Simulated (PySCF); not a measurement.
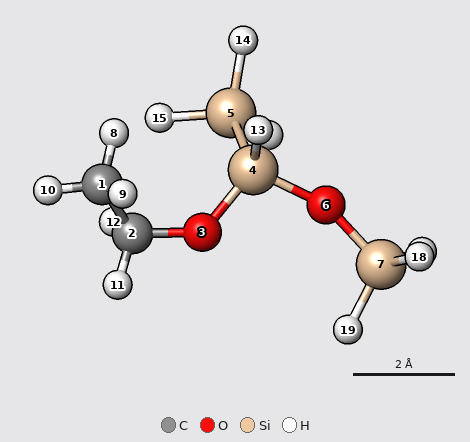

**Figure 1.** The input geometry (ball-and-stick view, seen at a tilt; atoms are numbered from 1 in the order of the input).

**Excited-state calculation, with input and output: C2H12O2Si3**

The run: excited-state calculation of C2H12O2Si3. Method and program: TDA PBE0/6-31G, vertical, gas phase, core orbitals frozen in the response (PySCF 2.14.0).

The geometry comes from this level: GFN2-xTB. It belongs to a series of runs on one base structure; here: PBE0/6-31G; 12 states, TDA; grid level 1; guess vsap.

Output:
```
final grid: 69624 points
cycle   1  E = -1087.3692182136  dE =  1.239e+01  |g| = 5.560e+00  |ddm| = 2.552e+01
cycle   2  E = -1059.1292318782  dE =  2.824e+01  |g| = 8.232e+00  |ddm| = 2.791e+01
cycle   3  E = -1098.2899232722  dE = -3.916e+01  |g| = 2.690e+00  |ddm| = 1.300e+01
cycle   4  E = -1078.2371927828  dE =  2.005e+01  |g| = 6.102e+00  |ddm| = 2.311e+01
cycle   5  E = -1101.3178299141  dE = -2.308e+01  |g| = 8.663e-01  |ddm| = 2.220e+01
cycle   6  E = -1101.5197873801  dE = -2.020e-01  |g| = 3.266e-01  |ddm| = 1.338e+00
cycle   7  E = -1101.5397676141  dE = -1.998e-02  |g| = 2.471e-01  |ddm| = 4.705e-01
cycle   8  E = -1101.5540320017  dE = -1.426e-02  |g| = 7.018e-02  |ddm| = 3.796e-01
cycle   9  E = -1101.5550448993  dE = -1.013e-03  |g| = 2.224e-02  |ddm| = 8.767e-02
cycle  10  E = -1101.5551369315  dE = -9.203e-05  |g| = 6.410e-03  |ddm| = 2.607e-02
cycle  11  E = -1101.5551473850  dE = -1.045e-05  |g| = 9.435e-04  |ddm| = 8.219e-03
cycle  12  E = -1101.5551478133  dE = -4.283e-07  |g| = 2.725e-04  |ddm| = 2.809e-03
cycle  13  E = -1101.5551478372  dE = -2.384e-08  |g| = 3.575e-05  |ddm| = 4.800e-04
cycle  14  E = -1101.5551478377  dE = -5.657e-10  |g| = 6.083e-06  |ddm| = 9.372e-05
converged SCF energy = -1101.5551478377

Static polarisability (au): isotropic 90.572, principal 79.089 94.566 98.062

Singlet excitations
state   eV       nm        f      main configurations
  1   6.2960    196.9   0.02143   H->L 0.97
  2   6.8696    180.5   0.01969   H->L+1 0.86
  3   7.0771    175.2   0.01152   H-1->L 0.86
  4   7.4272    166.9   0.03904   H->L+2 0.35, H-3->L 0.29, H-2->L 0.24
  5   7.4373    166.7   0.03018   H->L+2 0.40, H-2->L 0.30, H-3->L 0.10
  6   7.5714    163.8   0.03535   H-3->L 0.53, H-2->L 0.34
  7   7.7104    160.8   0.01141   H-1->L+1 0.90
  8   7.8895    157.2   0.00864   H-2->L+1 0.87
  9   8.0016    154.9   0.05402   H-1->L+2 0.72
 10   8.1351    152.4   0.22804   H->L+3 0.73, H-1->L+2 0.09
 11   8.2119    151.0   0.00129   H-3->L+2 0.56, H-2->L+2 0.20, H-3->L+1 0.11
 12   8.2820    149.7   0.07104   H-3->L+1 0.81, H-3->L+2 0.09
```

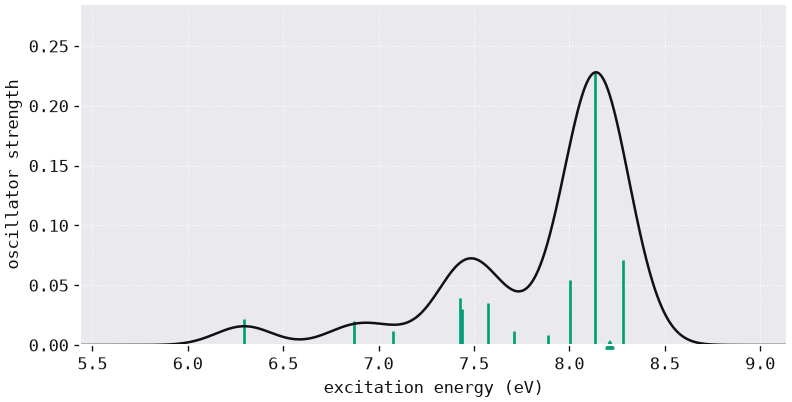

**Figure 2.** Computed excitations as sticks (degenerate states added up, dark ones marked on the axis), with a Gaussian envelope of 0.35 eV full width at half maximum, scaled to the tallest. Of the 12 states the lowest lies at 6.30 eV (f = 0.021); the strongest line is at 8.14 eV, or 152 nm (f = 0.228).

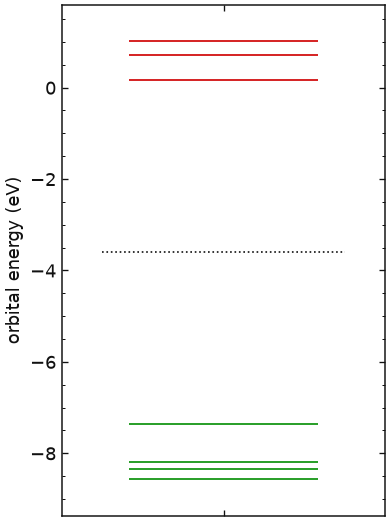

**Figure 3.** Orbital energies near the frontier; the dotted line parts filled from empty levels, and levels within 0.02 eV of each other stand side by side. Highest filled −7.36 eV, lowest empty 0.17 eV, 7.53 eV apart.

This output came from the following input.

Input file:
```
{"job": {"kind": "uv", "xc": "PBE0", "basis": "6-31G", "nstates": 12, "ntriplets": 0, "tda": true, "scf": {"guess": "vsap"}, "grid": 1}, "charge": 0, "multiplicity": 1}
C     -2.772004    -0.460247     0.144155
C     -1.835442     0.213420    -0.848101
O     -0.525913    -0.260255    -0.762079
Si     0.477934    -0.295222     0.514074
Si     0.700571     1.748599     1.538754
O      1.907929    -0.706540    -0.123800
Si     2.965044    -1.167410    -1.255753
H     -2.477320    -0.212841     1.161194
H     -2.724957    -1.538907     0.020582
H     -3.792927    -0.126933    -0.021725
H     -2.169617     0.017490    -1.872813
H     -1.842140     1.298867    -0.681921
H      0.126041    -1.441968     1.365865
H      0.848650     1.630595     2.995255
H     -0.496114     2.592147     1.358566
H      1.822164     2.576576     1.078620
H      4.131552    -0.315811    -1.022296
H      3.249085    -2.580184    -1.009436
H      2.397661    -0.962127    -2.586603
```

The first line tells a small driver script what to run in PySCF; the rest is the geometry in Å.

Command:
```bash
OMP_NUM_THREADS=1 python <driver script> task.json out
```

Summary:

```tsv
quantity	value
outcome	converged
total energy	−1101.555148 hartree
HOMO	−7.36 eV
LUMO	0.17 eV
dipole moment	1.43 D
mean polarisability	90.57 a.u.
lowest excitation	6.30 eV
hardware	1 CPU thread, shared host
wall time	15 s
peak memory	0.61 GiB
```

Settings noted for this run: PBE0/6-31G; 12 states, TDA; grid level 1; guess vsap.

Hardware: one thread of Intel Xeon at 2.7 GHz. The machine was shared with other jobs.
